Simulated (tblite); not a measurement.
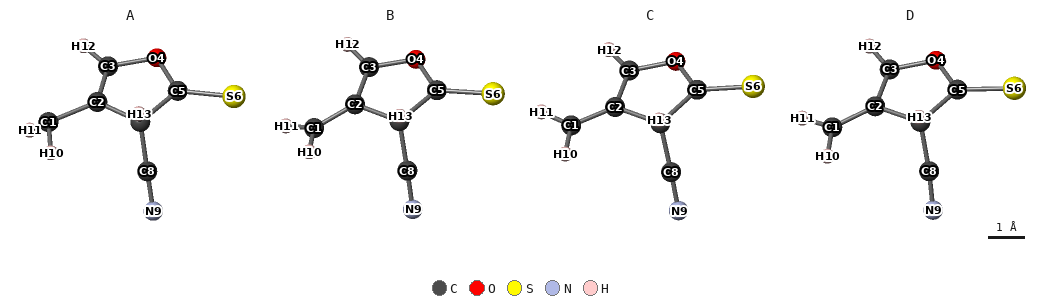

4 geometries from one relaxation of C6H4NOS (multiplicity 2), in shuffled order. The picture is a ball-and-stick view, seen at a tilt.

Theory: GFN2-xTB geometry optimisation, gas phase in tblite. 

Put them in the order of the run, from the start to the converged end.

A, B, D, C. They are steps 0, 6, 16, 67, at +109.2 kJ/mol, +19.3 kJ/mol, +3.73 kJ/mol relative to the last. The energy falls by 109.2 kJ/mol in 67 geometry steps. An H atom moves most after the best rigid fit: 0.63 Å. Largest moves by element: H 0.63 Å, S 0.29 Å, C 0.16 Å, N 0.16 Å, O 0.10 Å. Among the contacts that change: C–C 1.514 → 1.354 Å, C–C 1.331 → 1.399 Å, C–O 1.398 → 1.340 Å, C–C 1.481 → 1.521 Å. Bond angles that change, for instance: C–C–H 110.0° → 121.4°, C–C–H 112.4° → 120.6°, C–C–C 111.7° → 105.2°. Cost: 0.67 s on 1 thread of Arm Neoverse N1 (shared host).
